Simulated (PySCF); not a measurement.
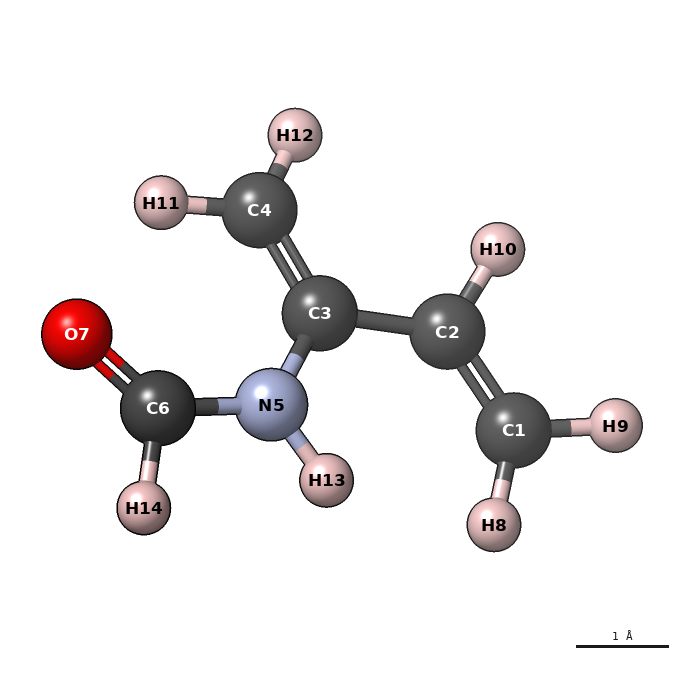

The view is orthographic, and the bar gives the scale. Geometry: a distorted geometry made from a computed GFN2-xTB structure, not a minimum.

Give an XYZ file in the frame of the picture: x to the right, y up, z towards the viewer, origin at the mean of the atomic positions.

```xyz
14
C5H7NO
C    2.04  -0.83  -0.55
C    1.31   0.25  -0.59
C   -0.08   0.45  -0.18
C   -0.74   1.58  -0.47
N   -0.61  -0.55   0.59
C   -1.85  -0.59   1.12
O   -2.74   0.22   1.24
H    1.82  -1.87  -0.20
H    3.15  -0.78  -0.73
H    1.87   1.15  -0.95
H   -1.82   1.66  -0.28
H   -0.35   2.40  -0.99
H   -0.01  -1.38   0.56
H   -2.01  -1.68   1.41
```

Run time: the PBE0/pcSseg-1 NMR shielding run behind this (14 atoms in its input) took 16 s of wall time on one thread (processor not recorded).
